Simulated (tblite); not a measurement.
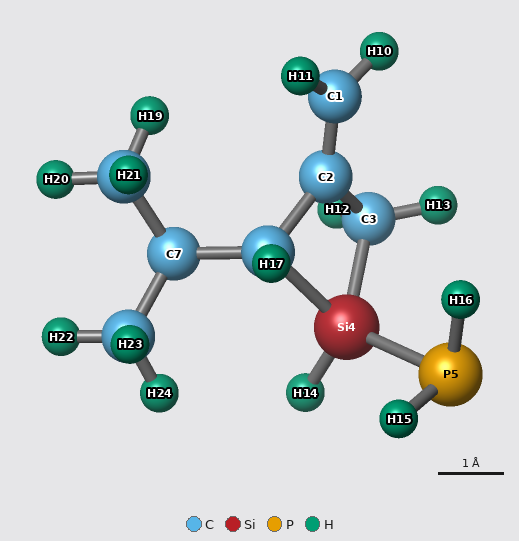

The starting structure (ball-and-stick view, seen at a tilt; atoms are numbered from 1 in the order of the input).

Geometry relaxation, with input and output: C$_{7}$H$_{15}$PSi

- system: C$_{7}$H$_{15}$PSi
- method: GFN2-xTB geometry optimisation, gas phase (tblite 0.8.0)

It belongs to a series of runs on one base structure; here: constitutional isomer.

The program's output:
```
step      E/eV     max force
  0    -729.80216    1.775
  1    -729.91591    1.395
  2    -729.98243    0.538
  3    -730.02314    0.451
  4    -730.06280    0.403
  5    -730.08104    0.332
  6    -730.09839    0.257
  7    -730.10868    0.235
  8    -730.11591    0.197
  9    -730.11986    0.115
 10    -730.12222    0.104
 11    -730.12407    0.118
 12    -730.12556    0.103
 13    -730.12678    0.068
 14    -730.12777    0.055
 15    -730.12854    0.055
 16    -730.12915    0.050
 17    -730.12969    0.047
 18    -730.13022    0.053
 19    -730.13079    0.057
 20    -730.13134    0.050
 21    -730.13184    0.049
 22    -730.13235    0.049
 23    -730.13286    0.047
 24    -730.13335    0.056
 25    -730.13380    0.050
 26    -730.13422    0.047
 27    -730.13466    0.056
 28    -730.13510    0.061
 29    -730.13550    0.055
 30    -730.13585    0.044
 31    -730.13619    0.042
 32    -730.13654    0.045
 33    -730.13692    0.043
 34    -730.13733    0.039
 35    -730.13776    0.048
 36    -730.13820    0.060
 37    -730.13858    0.064
 38    -730.13893    0.058
 39    -730.13929    0.045
 40    -730.13968    0.042
 41    -730.14003    0.035
 42    -730.14027    0.028
 43    -730.14046    0.026
 44    -730.14066    0.029
 45    -730.14086    0.032
 46    -730.14103    0.025
 47    -730.14115    0.023
 48    -730.14125    0.022
 49    -730.14136    0.021
 50    -730.14148    0.021
 51    -730.14158    0.019
 52    -730.14168    0.020
 53    -730.14176    0.023
 54    -730.14186    0.024
 55    -730.14197    0.025
 56    -730.14210    0.025
 57    -730.14223    0.023
 58    -730.14236    0.025
 59    -730.14247    0.022
 60    -730.14255    0.017
 61    -730.14262    0.017
 62    -730.14268    0.017
 63    -730.14275    0.019
 64    -730.14283    0.019
 65    -730.14291    0.022
 66    -730.14297    0.021
 67    -730.14304    0.018
 68    -730.14314    0.022
 69    -730.14326    0.029
 70    -730.14339    0.023
 71    -730.14348    0.017
 72    -730.14355    0.016
 73    -730.14361    0.020
 74    -730.14368    0.021
 75    -730.14373    0.015
 76    -730.14378    0.014
 77    -730.14383    0.018
 78    -730.14391    0.022
 79    -730.14401    0.027
 80    -730.14410    0.025
 81    -730.14416    0.020
 82    -730.14420    0.018
 83    -730.14426    0.020
 84    -730.14432    0.019
 85    -730.14439    0.020
 86    -730.14446    0.020
 87    -730.14454    0.021
 88    -730.14463    0.023
 89    -730.14474    0.031
 90    -730.14484    0.029
 91    -730.14493    0.021
 92    -730.14503    0.031
 93    -730.14514    0.029
 94    -730.14521    0.020
 95    -730.14525    0.014
 96    -730.14528    0.012
 97    -730.14530    0.015
 98    -730.14533    0.012
 99    -730.14536    0.014
100    -730.14540    0.016
101    -730.14544    0.015
102    -730.14548    0.016
103    -730.14551    0.013
104    -730.14554    0.012
105    -730.14555    0.007
```

Trajectory as extended XYZ (Å, eV, eV/Å), 4 of the 106 frames kept, from step=0 to step=105:
```
24
Properties=species:S:1:pos:R:3:forces:R:3 step=0 energy=-729.80216
C    -1.3403   -2.1298    0.6935    0.1260   1.3170  -1.1830
C    -1.0423   -1.0732   -0.0899    0.7890  -0.7220   0.5130
C    -1.4973   -0.7487   -1.5111   -0.9990  -0.1160   0.3020
Si   -1.1351    1.0691   -1.1575    1.2220   0.3900  -0.2830
P    -2.8405    2.1920   -0.3378   -0.7030   0.5560   0.5640
C    -0.1356    0.1598    0.2198   -0.5500  -0.1970  -0.3340
C     1.3761   -0.0101   -0.0553   -0.0230  -0.2210   0.8350
C     1.9804   -1.0306    0.9250   -0.1390  -0.3490   0.0790
C     2.1156    1.3177    0.1271   -0.3190   0.5000   0.1740
H    -2.0141   -2.9066    0.3330    0.2770   0.2560   0.2060
H    -0.9472   -2.2152    1.6953   -0.0990  -0.0150  -0.1390
H    -0.8972   -1.1705   -2.3153    0.0070  -0.1730   0.2980
H    -2.5629   -0.9454   -1.7307    0.5000  -0.3660   0.1730
H    -0.3141    1.7836   -2.1629   -0.2830   0.0370   0.1060
H    -2.1128    3.0801    0.4912   -0.2030  -0.5300  -0.2640
H    -3.1831    1.2961    0.7051    0.3570   0.3500  -0.3590
H    -0.3112    0.6273    1.2041    0.3130  -0.6240  -0.0610
H     1.5497   -0.3815   -1.0729   -0.2010   0.1120   0.0900
H     1.5610   -2.0310    0.7561    0.0510   0.2990   0.0090
H     3.0648   -1.1054    0.7991   -0.2070   0.0900   0.0090
H     1.7668   -0.7557    1.9662    0.0830   0.0220  -0.3360
H     3.1873    1.1966   -0.0220   -0.0750  -0.0850   0.0130
H     1.9591    1.7386    1.1426    0.0410  -0.3650  -0.5750
H     1.7612    2.0627   -0.5951    0.0350  -0.1640   0.1650
24
Properties=species:S:1:pos:R:3:forces:R:3 step=35 energy=-730.13776
C    -1.2577   -2.0967    0.6556   -0.0200   0.0030   0.0080
C    -0.9571   -1.0707   -0.1162   -0.0300   0.0100   0.0320
C    -1.5143   -0.7312   -1.4754   -0.0010  -0.0240   0.0210
Si   -1.1107    1.1141   -1.1327    0.0020  -0.0150   0.0250
P    -2.8818    2.2979   -0.4199    0.0000   0.0000  -0.0480
C    -0.1299    0.1494    0.2289    0.0230  -0.0340   0.0090
C     1.3717   -0.0277   -0.0233    0.0140   0.0140   0.0050
C     1.9625   -1.0649    0.9309   -0.0130   0.0060  -0.0110
C     2.0858    1.3102    0.1403    0.0010   0.0220   0.0010
H    -1.9196   -2.8806    0.3238    0.0210  -0.0070  -0.0020
H    -0.8572   -2.1952    1.6514   -0.0050  -0.0210  -0.0140
H    -0.9051   -1.1663   -2.2665   -0.0080   0.0290  -0.0230
H    -2.5411   -1.0540   -1.6347    0.0070  -0.0020   0.0170
H    -0.3868    1.8742   -2.1559    0.0180   0.0070  -0.0210
H    -2.1381    3.0977    0.4285   -0.0010   0.0000   0.0100
H    -3.2066    1.4172    0.5976    0.0170   0.0040   0.0030
H    -0.2605    0.4574    1.2707   -0.0150  -0.0080  -0.0150
H     1.5195   -0.3812   -1.0502   -0.0300   0.0120   0.0090
H     1.4797   -2.0282    0.7893    0.0060  -0.0060  -0.0030
H     3.0294   -1.1858    0.7518   -0.0200   0.0170   0.0000
H     1.8183   -0.7552    1.9645    0.0160   0.0060  -0.0100
H     3.1521    1.2050   -0.0469    0.0000  -0.0140   0.0050
H     1.9505    1.6902    1.1509    0.0120  -0.0140   0.0130
H     1.6851    2.0443   -0.5548    0.0070   0.0150  -0.0120
24
Properties=species:S:1:pos:R:3:forces:R:3 step=70 energy=-730.14339
C    -1.2245   -2.1423    0.6514    0.0070  -0.0070  -0.0040
C    -0.9570   -1.0860   -0.0916    0.0020  -0.0100  -0.0020
C    -1.5423   -0.7325   -1.4358   -0.0030  -0.0030   0.0100
Si   -1.1058    1.1078   -1.1089   -0.0130  -0.0080   0.0000
P    -2.8756    2.3512   -0.5105    0.0080   0.0020  -0.0200
C    -0.1392    0.1387    0.2601   -0.0050  -0.0210   0.0090
C     1.3617   -0.0192   -0.0101   -0.0020   0.0020  -0.0050
C     1.9812   -1.0714    0.9073   -0.0090   0.0030  -0.0010
C     2.0723    1.3184    0.1709    0.0000   0.0080   0.0040
H    -1.8712   -2.9296    0.2977    0.0040   0.0070   0.0030
H    -0.8081   -2.2747    1.6364    0.0000   0.0140  -0.0050
H    -0.9679   -1.1733   -2.2498   -0.0200  -0.0010   0.0050
H    -2.5799   -1.0376   -1.5583    0.0150   0.0030  -0.0160
H    -0.3324    1.8228   -2.1309   -0.0030   0.0040  -0.0160
H    -2.1542    3.1765    0.3321    0.0060   0.0030   0.0060
H    -3.2512    1.5203    0.5300    0.0000  -0.0010   0.0150
H    -0.2711    0.4376    1.3034    0.0080   0.0010   0.0090
H     1.4926   -0.3487   -1.0467   -0.0040   0.0030  -0.0110
H     1.4958   -2.0332    0.7657    0.0070  -0.0050  -0.0040
H     3.0415   -1.1854    0.6901   -0.0100   0.0030   0.0050
H     1.8729   -0.7780    1.9496   -0.0010   0.0030   0.0030
H     3.1331    1.2191   -0.0478    0.0040   0.0020   0.0070
H     1.9645    1.6678    1.1957    0.0050  -0.0050   0.0080
H     1.6531    2.0715   -0.4924    0.0030   0.0030  -0.0020
24
Properties=species:S:1:pos:R:3:forces:R:3 step=105 energy=-730.14555
C    -1.1858   -2.1693    0.6538    0.0000   0.0000   0.0020
C    -0.9557   -1.1049   -0.0898    0.0010  -0.0020  -0.0010
C    -1.5788   -0.7544   -1.4177   -0.0010   0.0000  -0.0010
Si   -1.1176    1.0851   -1.1248    0.0000   0.0010   0.0010
P    -2.8452    2.3944   -0.5450    0.0000   0.0010  -0.0030
C    -0.1467    0.1288    0.2509    0.0000  -0.0040   0.0000
C     1.3579   -0.0076   -0.0107    0.0000   0.0000   0.0000
C     1.9811   -1.0803    0.8799   -0.0010   0.0020   0.0000
C     2.0500    1.3325    0.2210    0.0000   0.0000   0.0000
H    -1.8306   -2.9646    0.3159    0.0040   0.0000  -0.0030
H    -0.7402   -2.2968    1.6263   -0.0010   0.0010   0.0040
H    -1.0387   -1.2106   -2.2461   -0.0010   0.0010  -0.0030
H    -2.6227   -1.0488   -1.5059    0.0000   0.0000  -0.0010
H    -0.3403    1.7606   -2.1720    0.0040   0.0010  -0.0010
H    -2.0832    3.2366    0.2442    0.0020   0.0020  -0.0010
H    -3.2195    1.6240    0.5417    0.0010  -0.0030   0.0060
H    -0.2850    0.4329    1.2923    0.0030   0.0000  -0.0010
H     1.5027   -0.3015   -1.0562   -0.0020  -0.0030  -0.0010
H     1.5369   -2.0513    0.6780   -0.0030   0.0030   0.0000
H     3.0516   -1.1483    0.6972   -0.0010   0.0030  -0.0030
H     1.8266   -0.8386    1.9297    0.0010   0.0010   0.0030
H     3.1126    1.2568    0.0009    0.0010  -0.0010   0.0000
H     1.9376    1.6409    1.2586   -0.0030  -0.0010   0.0000
H     1.6211    2.1043   -0.4148   -0.0040  -0.0020   0.0010
```

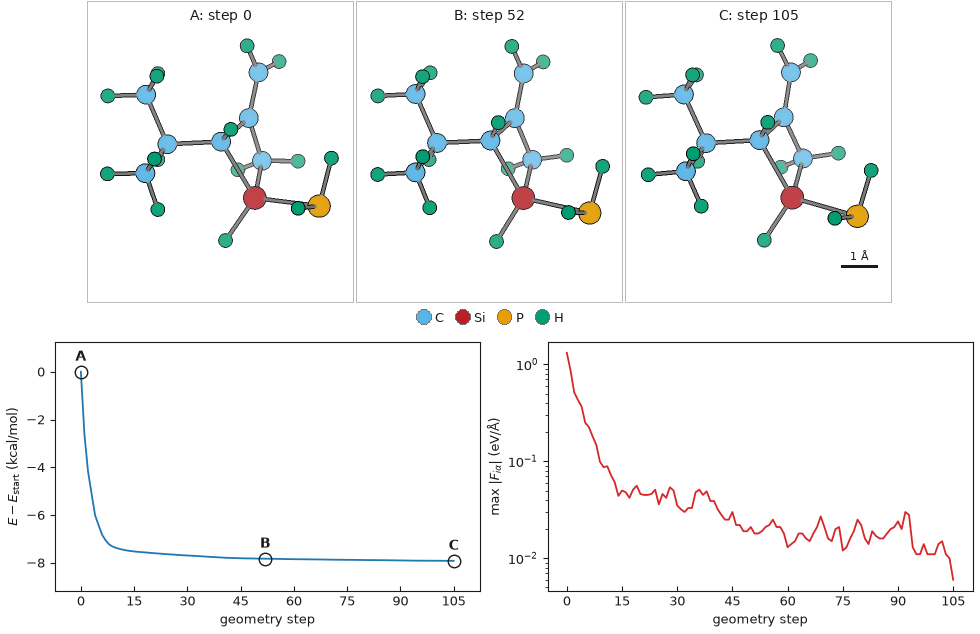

Frames of the relaxation (ball-and-stick view, seen at a tilt) above the curves, on which the letters mark them (steps are counted from 0).

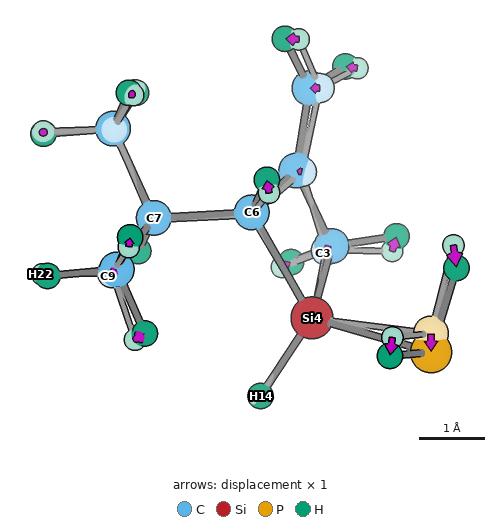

Start (faint) and end (solid) with the displacements as pink arrows, at true length (ball-and-stick view, seen at a tilt). The two geometries are laid on each other by the best rigid fit. The atom that moves furthest after the best rigid fit is H16 (0.37 Å). Largest moves by element: H 0.37 Å, P 0.29 Å, C 0.16 Å, Si 0.04 Å. Among the contacts that change: C2–C6 1.562 → 1.514 Å, Si4–P5 2.200 → 2.244 Å, P5–H15 1.416 → 1.383 Å, C3–Si4 1.887 → 1.919 Å. Among the angles that change: Si4–C6–H17 110.8° → 118.4°, P5–Si4–C6 112.1° → 119.4°, P5–Si4–H14 115.9° → 108.9°. Over 105 geometry steps the energy falls by 7.92 kcal/mol. Largest force component: 1.3 eV/Å at the start, 0.006 eV/Å at the end. (Atoms are counted from 1 in the order of the input.)

The run was set up as follows.

Input:
```
{"job": {"kind": "relax", "xc": "GFN2-xTB", "basis": "xTB"}, "charge": 0, "multiplicity": 1}
C     -1.340300    -2.129800     0.693500
C     -1.042300    -1.073200    -0.089900
C     -1.497300    -0.748700    -1.511100
Si    -1.135100     1.069100    -1.157500
P     -2.840500     2.192000    -0.337800
C     -0.135600     0.159800     0.219800
C      1.376100    -0.010100    -0.055300
C      1.980400    -1.030600     0.925000
C      2.115600     1.317700     0.127100
H     -2.014100    -2.906600     0.333000
H     -0.947200    -2.215200     1.695300
H     -0.897200    -1.170500    -2.315300
H     -2.562900    -0.945400    -1.730700
H     -0.314100     1.783600    -2.162900
H     -2.112800     3.080100     0.491200
H     -3.183100     1.296100     0.705100
H     -0.311200     0.627300     1.204100
H      1.549700    -0.381500    -1.072900
H      1.561000    -2.031000     0.756100
H      3.064800    -1.105400     0.799100
H      1.766800    -0.755700     1.966200
H      3.187300     1.196600    -0.022000
H      1.959100     1.738600     1.142600
H      1.761200     2.062700    -0.595100
```

The first line tells a small driver script what to run in tblite; the rest is the geometry in Å.

Launched with:
```bash
OMP_NUM_THREADS=1 python <driver script> task.json out
```

Summary:

```json
{"quantity": "outcome", "value": "converged"}
{"quantity": "total energy", "value": "−730.1456 eV"}
{"quantity": "hardware", "value": "1 CPU thread, shared host"}
{"quantity": "wall time", "value": "3.3 s"}
{"quantity": "peak memory", "value": "0.18 GiB"}
```

Hardware: one thread of Intel Xeon at 2.5 GHz. The machine was shared with other jobs.
